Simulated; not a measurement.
# K on Ta(110): change of the work function, part 2 of 3

How does K on the hollow site change the work function of Ta(110) as the layer fills?

Plane-wave DFT, PBE, built-in PAW.

So far, work function, upper face (eV): step 2 (the clean slab) 4.77.

## 3. Adsorbate added, k-mesh 4×4×1, coverage 0.111 ML

System of this step: KTa36 (K/Ta(110)). The cell holds 37 atoms: 36 Ta and 1 K. Its edges and angles: a = 8.600 Å, b = 8.600 Å, c = 28.430 Å, α = 90.0°, β = 90.0°, γ = 70.5°. Vacuum lies along c.

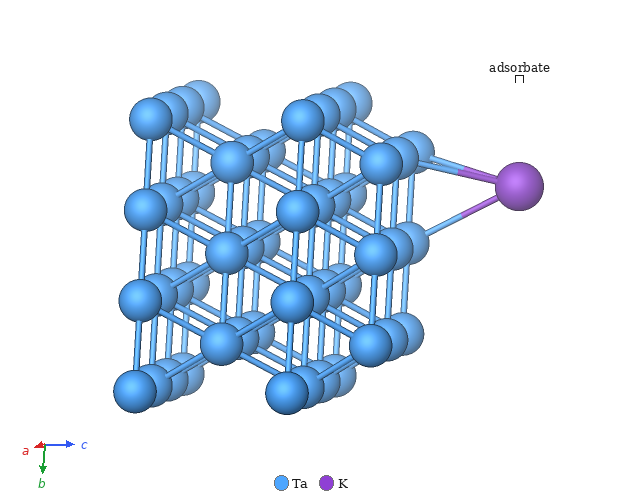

The cell of this step (tantalum blue, potassium purple). Some periodic images of atoms are drawn too.

The clean slab as it ended is repeated in the plane and the adsorbate is set on one face; the cell's size fixes the coverage, and the k-mesh shrinks with it to keep the sampling density about even. Adsorbate and upper layers relax, since the dipole depends on the height.

input.yaml

```yaml
crystal:
  lattice:
    - [7.0215703371, -4.965, 0.0]
    - [7.0215703371, 4.965, 0.0]
    - [0.0, 0.0, 28.4295305823]
  atoms:
    - { symbol: Ta, position: [0.0, 0.0, 0.3165722337] }
    - { symbol: Ta, position: [0.1666666667, 0.1666666667, 0.3988994266] }
    - { symbol: Ta, position: [0.0, 0.0, 0.4813109758] }
    - { symbol: Ta, position: [0.1666666667, 0.1666666667, 0.5604312396] }
    - { symbol: Ta, position: [0.0, 0.3333333333, 0.3165722337] }
    - { symbol: Ta, position: [0.1666666667, 0.5, 0.3988994266] }
    - { symbol: Ta, position: [0.0, 0.3333333333, 0.4813109758] }
    - { symbol: Ta, position: [0.1666666667, 0.5, 0.5604312396] }
    - { symbol: Ta, position: [0.0, 0.6666666667, 0.3165722337] }
    - { symbol: Ta, position: [0.1666666667, 0.8333333333, 0.3988994266] }
    - { symbol: Ta, position: [0.0, 0.6666666667, 0.4813109758] }
    - { symbol: Ta, position: [0.1666666667, 0.8333333333, 0.5604312396] }
    - { symbol: Ta, position: [0.3333333333, 0.0, 0.3165722337] }
    - { symbol: Ta, position: [0.5, 0.1666666667, 0.3988994266] }
    - { symbol: Ta, position: [0.3333333333, 0.0, 0.4813109758] }
    - { symbol: Ta, position: [0.5, 0.1666666667, 0.5604312396] }
    - { symbol: Ta, position: [0.3333333333, 0.3333333333, 0.3165722337] }
    - { symbol: Ta, position: [0.5, 0.5, 0.3988994266] }
    - { symbol: Ta, position: [0.3333333333, 0.3333333333, 0.4813109758] }
    - { symbol: Ta, position: [0.5, 0.5, 0.5604312396] }
    - { symbol: Ta, position: [0.3333333333, 0.6666666667, 0.3165722337] }
    - { symbol: Ta, position: [0.5, 0.8333333333, 0.3988994266] }
    - { symbol: Ta, position: [0.3333333333, 0.6666666667, 0.4813109758] }
    - { symbol: Ta, position: [0.5, 0.8333333333, 0.5604312396] }
    - { symbol: Ta, position: [0.6666666667, 0.0, 0.3165722337] }
    - { symbol: Ta, position: [0.8333333333, 0.1666666667, 0.3988994266] }
    - { symbol: Ta, position: [0.6666666667, 0.0, 0.4813109758] }
    - { symbol: Ta, position: [0.8333333333, 0.1666666667, 0.5604312396] }
    - { symbol: Ta, position: [0.6666666667, 0.3333333333, 0.3165722337] }
    - { symbol: Ta, position: [0.8333333333, 0.5, 0.3988994266] }
    - { symbol: Ta, position: [0.6666666667, 0.3333333333, 0.4813109758] }
    - { symbol: Ta, position: [0.8333333333, 0.5, 0.5604312396] }
    - { symbol: Ta, position: [0.6666666667, 0.6666666667, 0.3165722337] }
    - { symbol: Ta, position: [0.8333333333, 0.8333333333, 0.3988994266] }
    - { symbol: Ta, position: [0.6666666667, 0.6666666667, 0.4813109758] }
    - { symbol: Ta, position: [0.8333333333, 0.8333333333, 0.5604312396] }
    - { symbol: K, position: [0.28, 0.28, 0.6834277663] }
kpoints:
  mp_grid: { grid: [4, 4, 1] }
hamiltonian:
  xc: pbe
scf:
  occupations: { method: fermi_dirac, width: 0.1 }
  convergence: { dr2_threshold: 1.0e-08 }
efield:
  axis: 3
  dipole_correction: true
  ramp_position: 0.97
  ramp_width: 0.06
relax:
  f_tol: 0.02
  max_steps: 60
  constraints:
    - { sites: [0, 1, 4, 5, 8, 9, 12, 13, 16, 17, 20, 21, 24, 25, 28, 29, 32, 33] }
output:
  write_potential: true
  write_density: true
  volumetric_format: npy
```

Started as:

```bash
dft run input.yaml --threads 4 --pin off --max-ram 16384MiB --backend cpu --events-out ev --progress --plain --runs-dir out
```

Numbers of over 12 decimals in the logs are rounded to 6 here.

Log:

```text
[...]
Crystal: 37 atoms, lattice volume = 1982.226 Å³
Basis set: ecut = 420 eV, 38833 PW (Γ), exchange–correlation on 120×120×384 points (8 copies of the dense FFT grid, shifted against one another)
Bands: 287, of which v1, the nominal top of the filled ones, is band 239 counted from 1 (238 counted from 0)
Symmetry: 2 space group operations
[...]
k-points: 7 of 16 (time reversal used)
[...]
SCF iter   1: F=—  HF=-359080.541196 eV  |F-HF|=—  |Δ(HF+E_count)|=         —  Δρ=6.64e-3  dr2=3.88e1  ethr=1.77e-3  p=1.322 e·Å  D=1.21e-1 V/Å  ΔV_dip=-3.43 eV  dr2_dipole=1.75e1  V_vac-E_F(+/−)=1.66/5.09 eV  ⟨swp⟩=13.9  Hψ=11033  notcnv=0
[...]
SCF iter  10: F=-359080.040567 eV  HF=-359080.040567 eV  |F-HF|=4.02e-9  |Δ(HF+E_count)|=   3.50e-8  Δρ=2.01e-7  dr2=2.17e-9  ethr=2.10e-12  p=1.072 e·Å  D=9.79e-2 V/Å  ΔV_dip=-2.78 eV  dr2_dipole=2.09e-10  V_vac-E_F(+/−)=2.02/4.80 eV  ⟨swp⟩=10.9  Hψ=13691  notcnv=0
SCF 1 converged in 10 iterations: F = -359080.040567 eV  dr2 = 2.17e-9
[...]
relax step   1: F+E_penalty+E_count = -359080.04056663 eV  Δ(F+E_penalty+E_count) = +0.000e0 eV  max|allowed force component| = 4.213e-1 eV/Å  Δτ_max = 0.0000 Å  (10 SCF iters, accepted)
[...]
SCF iter   9: F=-359080.035182 eV  HF=-359080.035182 eV  |F-HF|=9.84e-9  |Δ(HF+E_count)|=   8.98e-8  Δρ=3.87e-7  dr2=4.74e-9  ethr=2.10e-12  p=1.008 e·Å  D=9.20e-2 V/Å  ΔV_dip=-2.62 eV  dr2_dipole=3.48e-12  V_vac-E_F(+/−)=2.19/4.80 eV  ⟨swp⟩=11.3  Hψ=14514  notcnv=0
SCF 2 converged in 9 iterations: F = -359080.035182 eV  dr2 = 4.74e-9
relax step   2: F+E_penalty+E_count = -359080.03518239 eV  Δ(F+E_penalty+E_count) = +5.384e-3 eV  max|allowed force component| = 3.282e-1 eV/Å  Δτ_max = 0.0935 Å  (9 SCF iters, rejected (line search))
SCF iter   1: F=—  HF=-359080.107197 eV  |F-HF|=—  |Δ(HF+E_count)|=         —  Δρ=2.53e-3  dr2=5.85e-1  ethr=1.22e-3  p=1.008 e·Å  D=9.20e-2 V/Å  ΔV_dip=-2.62 eV  dr2_dipole=5.16e-2  V_vac-E_F(+/−)=2.19/4.81 eV  ⟨swp⟩=5.0  Hψ=3688  notcnv=0  defer=1
[...]
SCF iter   9: F=-359080.070370 eV  HF=-359080.070370 eV  |F-HF|=9.26e-9  |Δ(HF+E_count)|=   4.25e-8  Δρ=3.71e-7  dr2=6.66e-9  ethr=2.10e-12  p=1.045 e·Å  D=9.54e-2 V/Å  ΔV_dip=-2.71 eV  dr2_dipole=1.38e-9  V_vac-E_F(+/−)=2.09/4.80 eV  ⟨swp⟩=11.3  Hψ=14629  notcnv=0
SCF 3 converged in 9 iterations: F = -359080.070370 eV  dr2 = 6.66e-9
relax step   3: F+E_penalty+E_count = -359080.07036977 eV  Δ(F+E_penalty+E_count) = -2.980e-2 eV  max|allowed force component| = 3.531e-1 eV/Å  Δτ_max = 0.0457 Å  (9 SCF iters, accepted)
[... from here on, the SCF cycles and remarks between the steps are left out ...]
relax step   4: F+E_penalty+E_count = -359080.10123034 eV  Δ(F+E_penalty+E_count) = -3.086e-2 eV  max|allowed force component| = 1.969e-1 eV/Å  Δτ_max = 0.0979 Å  (8 SCF iters, accepted)
relax step   5: F+E_penalty+E_count = -359080.11306134 eV  Δ(F+E_penalty+E_count) = -1.183e-2 eV  max|allowed force component| = 4.367e-2 eV/Å  Δτ_max = 0.1416 Å  (8 SCF iters, accepted)
relax step   6: F+E_penalty+E_count = -359080.11401890 eV  Δ(F+E_penalty+E_count) = -9.576e-4 eV  max|allowed force component| = 1.960e-2 eV/Å  Δτ_max = 0.0547 Å  (8 SCF iters, accepted)
relax step   7: F+E_penalty+E_count = -359080.11429363 eV  Δ(F+E_penalty+E_count) = -2.747e-4 eV  max|allowed force component| = 1.188e-2 eV/Å  Δτ_max = 0.0254 Å  (6 SCF iters, accepted)
relax step   8: F+E_penalty+E_count = -359080.11501953 eV  Δ(F+E_penalty+E_count) = -7.259e-4 eV  max|allowed force component| = 2.015e-2 eV/Å  Δτ_max = 0.1126 Å  (8 SCF iters, accepted)
relax step   9: F+E_penalty+E_count = -359080.11600031 eV  Δ(F+E_penalty+E_count) = -9.808e-4 eV  max|allowed force component| = 2.222e-2 eV/Å  Δτ_max = 0.1951 Å  (8 SCF iters, accepted)
relax step  10: F+E_penalty+E_count = -359080.11668873 eV  Δ(F+E_penalty+E_count) = -6.884e-4 eV  max|allowed force component| = 1.456e-2 eV/Å  Δτ_max = 0.1948 Å  (7 SCF iters, accepted)
SCF iter   1: F=—  HF=-359080.112030 eV  |F-HF|=—  |Δ(HF+E_count)|=         —  Δρ=4.62e-4  dr2=1.27e-2  ethr=2.03e-5  p=0.940 e·Å  D=8.58e-2 V/Å  ΔV_dip=-2.44 eV  dr2_dipole=4.54e-4  V_vac-E_F(+/−)=2.36/4.80 eV  ⟨swp⟩=5.9  Hψ=5489  notcnv=0  defer=1
[...]
SCF iter   7: F=-359080.116809 eV  HF=-359080.116809 eV  |F-HF|=1.16e-8  |Δ(HF+E_count)|=   1.06e-7  Δρ=4.81e-7  dr2=9.53e-9  ethr=2.10e-12  p=0.938 e·Å  D=8.56e-2 V/Å  ΔV_dip=-2.43 eV  dr2_dipole=2.12e-11  V_vac-E_F(+/−)=2.37/4.80 eV  ⟨swp⟩=10.1  Hψ=16324  notcnv=0
SCF 11 converged in 7 iterations: F = -359080.116809 eV  dr2 = 9.53e-9
relax step  11: F+E_penalty+E_count = -359080.11680924 eV  Δ(F+E_penalty+E_count) = -1.205e-4 eV  max|allowed force component| = 1.597e-2 eV/Å  Δτ_max = 0.1954 Å  (7 SCF iters, accepted)
NSCF: frozen V_eff on 7 k-points
[...]
WARN: The input density's exchange-correlation potential varies sharply where the density is thin. Do not read a vacuum level from v_tot or v_xc, or from such a field of the output density. On a cell that repeats whose density bears no net charge and no dipole along the vacuum's axis use v_es (v_loc + v_h of the components); under efield.dipole_correction with no amplitude use v_es + v_field, which holds any external [...]
SCF converged after 7 iterations
Free energy (F): -359080.116809 eV
[...]
Internal energy: -359078.439520 eV  (E = F + TS)
E sigma→0 (E₀):  -359079.278165 eV
Entropy (-TS):   -1.677289 eV (-45.332 meV/atom)
Fermi energy:    3.986730 eV
Dipole field:    D = 0.085634 V/Å  (p = 0.938078 e·Å, saw-weighted, corrected)
Work function:   Φ+ = 2.3682 eV   Φ− = 4.8027 eV
[...]
--- Forces (eV/Å), atoms counted from 1 ---
  atom   1  Ta     0.00064536     0.00000000     0.42795093
  atom   2  Ta    -0.01589323     0.00000000    -0.41952435
  atom   3  Ta     0.00563294     0.00000000    -0.00252904
  atom   4  Ta    -0.00591326     0.00000000    -0.00651574
  atom   5  Ta     0.00268485    -0.00085289     0.43218303
  atom   6  Ta    -0.00657790    -0.00268305    -0.45952550
  atom   7  Ta     0.00801528    -0.00326744    -0.00030373
  atom   8  Ta    -0.00780618    -0.00077892     0.00219362
  atom   9  Ta     0.00041137    -0.00253348     0.42076791
  atom  10  Ta     0.01099167    -0.00000564    -0.40834731
  atom  11  Ta     0.01038432    -0.00522712    -0.00052585
  atom  12  Ta    -0.00473800     0.00116285     0.00282919
  atom  13  Ta     0.00268485     0.00085289     0.43218303
  atom  14  Ta    -0.00657790     0.00268305    -0.45952550
  atom  15  Ta     0.00801528     0.00326744    -0.00030373
  atom  16  Ta    -0.00780618     0.00077892     0.00219362
  atom  17  Ta     0.00052875     0.00000000     0.42483534
  atom  18  Ta     0.00457468     0.00000000    -0.42246772
  atom  19  Ta     0.01177670     0.00000000    -0.00107407
  atom  20  Ta     0.00094841     0.00000000    -0.00348424
  atom  21  Ta    -0.00214497    -0.00111112     0.43168439
  atom  22  Ta    -0.02234252     0.00042650    -0.40730006
  atom  23  Ta     0.01443141    -0.00324651    -0.00078570
  atom  24  Ta    -0.00600901    -0.00091250    -0.00153081
  atom  25  Ta     0.00041137     0.00253348     0.42076791
  atom  26  Ta     0.01099167     0.00000564    -0.40834731
  atom  27  Ta     0.01038432     0.00522712    -0.00052585
  atom  28  Ta    -0.00473800    -0.00116285     0.00282919
  atom  29  Ta    -0.00214497     0.00111112     0.43168439
  atom  30  Ta    -0.02234252    -0.00042650    -0.40730006
  atom  31  Ta     0.01443141     0.00324651    -0.00078570
  atom  32  Ta    -0.00600901     0.00091250    -0.00153081
  atom  33  Ta    -0.00026218     0.00000000     0.42822760
  atom  34  Ta    -0.00662977     0.00000000    -0.44516261
  atom  35  Ta     0.01597224     0.00000000    -0.00243855
  atom  36  Ta    -0.00552784     0.00000000    -0.00449762
  atom  37  K     -0.00045412     0.00000000     0.00399992
  max |Σ_I F_I| component: 1.80e-6 eV/Å
--- Band table (eV; the first three rows and the last of 7) ---
  k-point 0: bands = [... 235 lower, 3.8556, 3.8602, 3.9300, 3.9326, 3.9334, 3.9345, 4.1092, 4.1373, ... 44 higher]
  k-point 1: bands = [... 235 lower, 3.8224, 3.8954, 3.9427, 3.9906, 4.0925, 4.0982, 4.1777, 4.2055, ... 44 higher]
  k-point 2: bands = [... 235 lower, 3.8502, 3.9305, 3.9616, 3.9904, 4.0029, 4.0283, 4.0331, 4.1128, ... 44 higher]
  k-point 6: bands = [... 235 lower, 3.8232, 3.8344, 3.8390, 4.0044, 4.0158, 4.0708, 4.0805, 4.0977, ... 44 higher]
--- Relaxed structure (11 steps of the walk, 10 accepted, 0 SCFs on fresh bases) ---
  F+E_penalty+E_count = -359080.11680924 eV   max|allowed force component| = 1.597e-2 eV/Å
  atoms:
    - { symbol: Ta, position: [0.0, 0.0, 0.3165722337] }
    - { symbol: Ta, position: [0.1666666667, 0.1666666667, 0.398899] }
    - { symbol: Ta, position: [-0.000314512, -0.000314512, 0.481411] }
    - { symbol: Ta, position: [0.166701, 0.166701, 0.560959] }
    - { symbol: Ta, position: [0.0, 0.3333333333, 0.3165722337] }
    - { symbol: Ta, position: [0.1666666667, 0.5, 0.398899] }
    - { symbol: Ta, position: [-0.000608336, 0.333316, 0.481356] }
    - { symbol: Ta, position: [0.166167, 0.500344, 0.559994] }
    - { symbol: Ta, position: [0.0, 0.6666666667, 0.3165722337] }
    - { symbol: Ta, position: [0.166667, 0.833333, 0.398899] }
    - { symbol: Ta, position: [-0.00121007, 0.667364, 0.480984] }
    - { symbol: Ta, position: [0.166668, 0.832685, 0.561371] }
    - { symbol: Ta, position: [0.3333333333, 0.0, 0.3165722337] }
    - { symbol: Ta, position: [0.5, 0.1666666667, 0.398899] }
    - { symbol: Ta, position: [0.333316, -0.000608336, 0.481356] }
    - { symbol: Ta, position: [0.500344, 0.166167, 0.559994] }
    - { symbol: Ta, position: [0.3333333333, 0.3333333333, 0.3165722337] }
    - { symbol: Ta, position: [0.5, 0.5, 0.398899] }
    - { symbol: Ta, position: [0.333055, 0.333055, 0.480975] }
    - { symbol: Ta, position: [0.499763, 0.499763, 0.560873] }
    - { symbol: Ta, position: [0.333333, 0.6666666667, 0.3165722337] }
    - { symbol: Ta, position: [0.5, 0.833333, 0.398899] }
    - { symbol: Ta, position: [0.332792, 0.666768, 0.481332] }
    - { symbol: Ta, position: [0.499858, 0.833779, 0.561389] }
    - { symbol: Ta, position: [0.6666666667, 0.0, 0.3165722337] }
    - { symbol: Ta, position: [0.833333, 0.166667, 0.398899] }
    - { symbol: Ta, position: [0.667364, -0.00121007, 0.480984] }
    - { symbol: Ta, position: [0.832685, 0.166668, 0.561371] }
    - { symbol: Ta, position: [0.6666666667, 0.333333, 0.3165722337] }
    - { symbol: Ta, position: [0.833333, 0.5, 0.398899] }
    - { symbol: Ta, position: [0.666768, 0.332792, 0.481332] }
    - { symbol: Ta, position: [0.833779, 0.499858, 0.561389] }
    - { symbol: Ta, position: [0.6666666667, 0.6666666667, 0.3165722337] }
    - { symbol: Ta, position: [0.8333333333, 0.8333333333, 0.398899] }
    - { symbol: Ta, position: [0.666466, 0.666466, 0.481422] }
    - { symbol: Ta, position: [0.833264, 0.833264, 0.561222] }
    - { symbol: K, position: [0.335985, 0.335985, 0.674026] }
```

Elapsed: 23 min, on 4 threads of Arm Neoverse V2, shared host; peak memory 10 GiB.

Relaxation path:

```tsv
step	energy less that of the first step (eV)	largest force component (eV/Å)
1	0.0000	0.4213
2	0.0054	0.3282
3	-0.0298	0.3531
4	-0.0607	0.1969
5	-0.0725	0.0437
6	-0.0735	0.0196
7	-0.0737	0.0119
8	-0.0745	0.0201
9	-0.0754	0.0222
10	-0.0761	0.0146
11	-0.0762	0.0160
```

Relaxation step 2 was tried and not accepted.

Forces are held to the 2 operations that the run works with; a distortion that breaks them can't arise in this run.

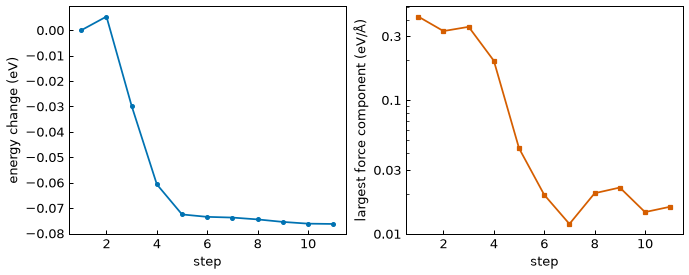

Energy and largest force along the relaxation.

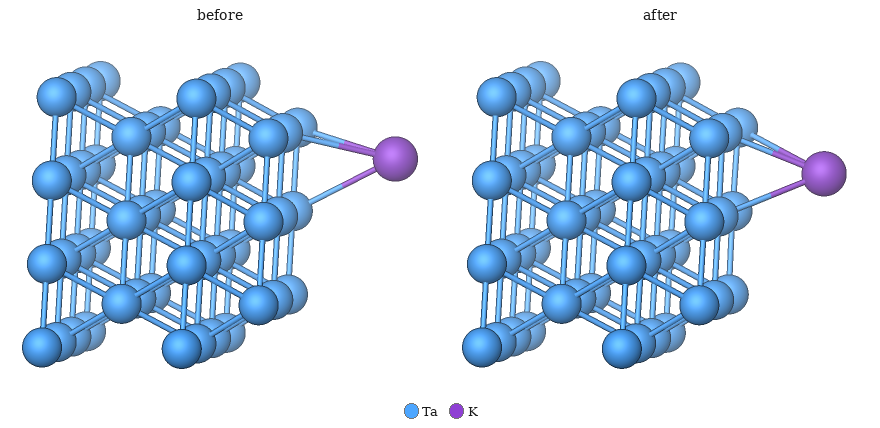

The structure before and after the relaxation, drawn at the same scale.

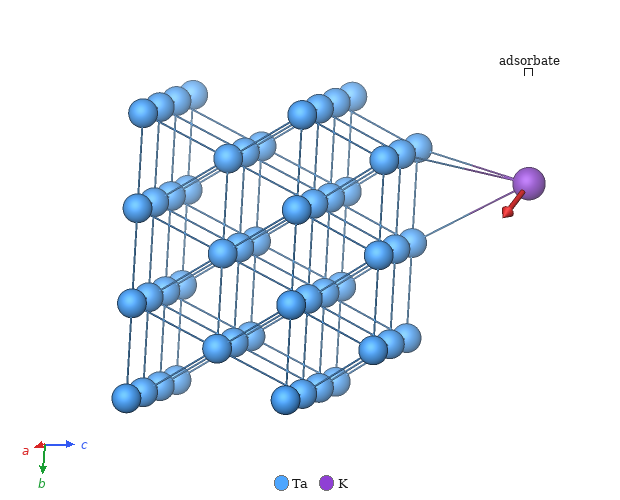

Displacements in the relaxation, exaggerated; the longest in the cell stands for 0.83 Å. Some periodic images of atoms are drawn too.

The atoms that moved most (Å):

```tsv
atom	dx	dy	dz	length
K37	0.786	0.000	-0.267	0.830
Ta32	0.002	-0.003	0.027	0.027
Ta24	0.002	0.003	0.027	0.027
Ta12	-0.005	-0.003	0.027	0.027
Ta28	-0.005	0.003	0.027	0.027
Ta36	-0.001	0.000	0.022	0.023
Ta4	0.000	0.000	0.015	0.015
Ta27	-0.004	-0.009	-0.009	0.014
```

Final coordinates:

```xyz
37
Lattice="7.0216 -4.9650 0.0000 7.0216 4.9650 0.0000 0.0000 0.0000 28.4295" Properties=species:S:1:pos:R:3
Ta    0.0000    0.0000    9.0000
Ta    2.3405    0.0000   11.3405
Ta   -0.0044    0.0000   13.6863
Ta    2.3410    0.0000   15.9478
Ta    2.3405    1.6550    9.0000
Ta    4.6810    1.6550   11.3405
Ta    2.3361    1.6579   13.6847
Ta    4.6800    1.6592   15.9204
Ta    4.6810    3.3100    9.0000
Ta    7.0216    3.3100   11.3405
Ta    4.6774    3.3195   13.6742
Ta    7.0170    3.3068   15.9595
Ta    2.3405   -1.6550    9.0000
Ta    4.6810   -1.6550   11.3405
Ta    2.3361   -1.6579   13.6847
Ta    4.6800   -1.6592   15.9204
Ta    4.6810    0.0000    9.0000
Ta    7.0216    0.0000   11.3405
Ta    4.6771    0.0000   13.6739
Ta    7.0182    0.0000   15.9454
Ta    7.0216    1.6550    9.0000
Ta    9.3621    1.6550   11.3405
Ta    7.0185    1.6582   13.6841
Ta    9.3642    1.6579   15.9600
Ta    4.6810   -3.3100    9.0000
Ta    7.0216   -3.3100   11.3405
Ta    4.6774   -3.3195   13.6742
Ta    7.0170   -3.3068   15.9595
Ta    7.0216   -1.6550    9.0000
Ta    9.3621   -1.6550   11.3405
Ta    7.0185   -1.6582   13.6841
Ta    9.3642   -1.6579   15.9600
Ta    9.3621    0.0000    9.0000
Ta   11.7026    0.0000   11.3405
Ta    9.3593    0.0000   13.6866
Ta   11.7016    0.0000   15.9553
K     4.7183    0.0000   19.1622
```

This step gave:

```yaml
energy_at_zero_smearing: -359079.2782 eV
work_function_upper_face: 2.368 eV
work_function_lower_face: 4.803 eV
dipole_along_the_normal: 0.9381 e·Å
step_between_the_vacuum_levels: -2.435 eV
```

Running mean over 2.341 Å of the planar mean; the ramp of the sawtooth is left out. The electron's electrostatic potential energy less the Fermi level by z:

```tsv
z (Å)	electron's electrostatic potential energy less the Fermi level (eV)
4	4.80
6	4.61
8	-5.21
10	-10.0
12	-9.97
14	-10.2
16	-10.1
18	2.03
20	1.94
22	2.36
24	2.37
```

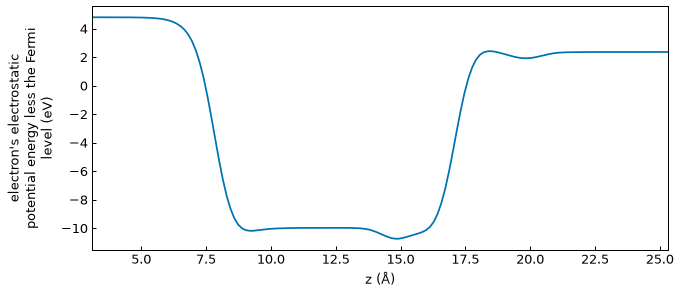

Electron's electrostatic potential energy less the Fermi level against z.

The relaxation took 11 steps and lowered the energy by 0.076 eV; the largest force on the free atoms ends at 0.016 eV/Å.

The covered face has 2.37 eV, -2.40 eV against the clean one; the bare back face has moved by -0.01 eV, a measure of how thin the slab is.

(Continued in part 3 of 3.)

[Logs are printed without paths, hosts, clocks, repeated set-up lines and the standing remarks that a program may print on its own settings, such as how far it seeks lower states.]

[Hosts, paths, dates, database ids (printed as entryN), source tags and the programs' standing remarks are cut or masked in the printed files.]

[Maps of the electrostatic potential energy from the program leave out the sawtooth potential of an applied field or a dipole correction, so their vacuum need not be flat; planar profiles and work functions include it.]
